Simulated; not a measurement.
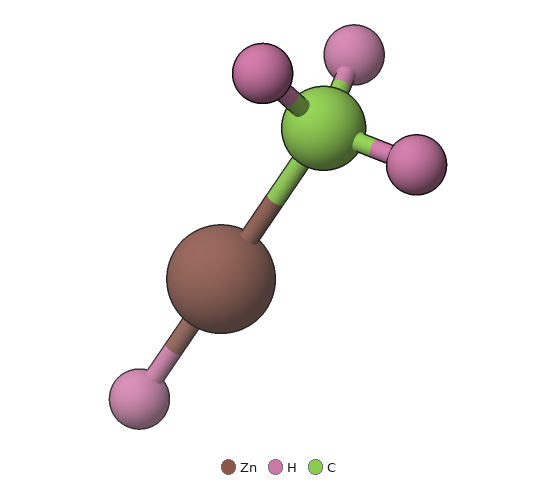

Description:

The molecule is CH4Zn. This geometry has C3v symmetry. Coordination: 1 Zn linear; 1 C tetrahedral.

More results for the same structure follow; atom numbers are the same in all pictures, views and colours differ. The geometry was computed by an optimisation with PBE0-D4/def2-TZVP.

## Shape

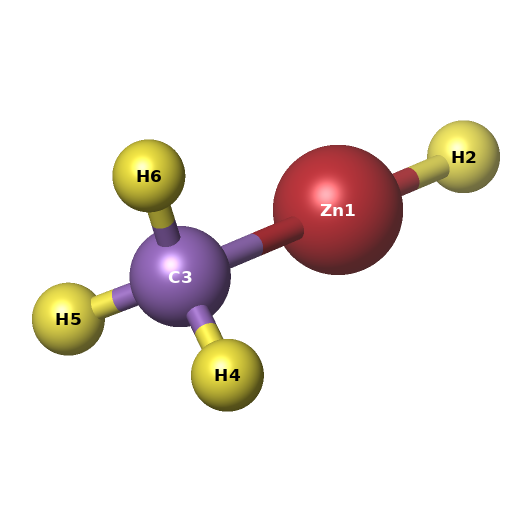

Numbered structure.

Give these bond angles: H2–Zn1–C3, Zn1–C3–H4, H4–C3–H5.

```
    angle  degrees
H2–Zn1–C3    180.0
Zn1–C3–H4    111.1
 H4–C3–H5    107.8
```

## Vibrations

Harmonic vibrations computed with RKS PBE0-D4/def2-TZVP at a stationary point of the same level.

> How many vibrational modes are there, and where do they lie?

12 modes: 431, 431, 560, 698, 698, 1200, 1446, 1446, 1893, 3043, 3127, 3127 cm⁻¹.

## Charges

The questions are on Mulliken charges. Level of theory: RKS PBE0-D4/def2-TZVP.

> Which atom carries the highest charge (most positive or least negative)?

Zn1 (0.27 e).

> And the lowest?

C3 (−0.61 e).

Give the Mulliken charges atom by atom.

```
atom  value (e)
 Zn1       0.27
  H2      −0.07
  C3      −0.61
  H4       0.13
  H5       0.13
  H6       0.13
```

## Thermal motion

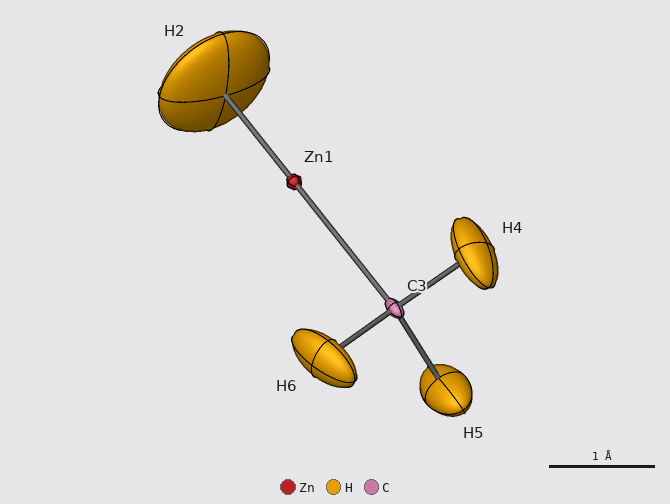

Displacement ellipsoids at the 50 % level, enlarged 1.5 times, from the internal vibrations of the free molecule (harmonic, no overall translation or rotation; no half-axis is drawn under 0.075 Å). Vibrations computed with RKS PBE0-D4/def2-TZVP. Temperature: 600 K.

> Which atom has the largest mean-square displacement?

H2, with U_eq = 0.0489 Å².

> Does H2 move more along its bond or across it?

Across it: the root-mean-square amplitude is 0.095 Å along the bond and up to 0.262 Å across, since bending and torsion are softer than stretching.

List U_eq and the three principal root-mean-square amplitudes for each kind of atom.

```
      atom  U_eq (Å²)   rms amplitudes (Å)
       Zn1    0.00008  0.007, 0.007, 0.012
        H2     0.0489  0.095, 0.262, 0.262
        C3     0.0014  0.024, 0.024, 0.055
H4, H5, H6     0.0154  0.074, 0.098, 0.176
```

Mulliken values depend strongly on the basis set and can even reverse the polarity of a bond.

Wall-clock times with 6 atoms in the input: PBE0-D4/def2-TZVP relaxation, 2.9 s; PBE0-D4/def2-TZVP vibrational analysis, 13 s. They ran on 8 threads of Arm Neoverse V1. Launch command: `dft run in.yaml --threads 8 --pin off --events-out ev --progress --plain --max-ram 19148MiB`. Each time covers all that its run computed. The hosts were shared with other jobs. The program was a development build.
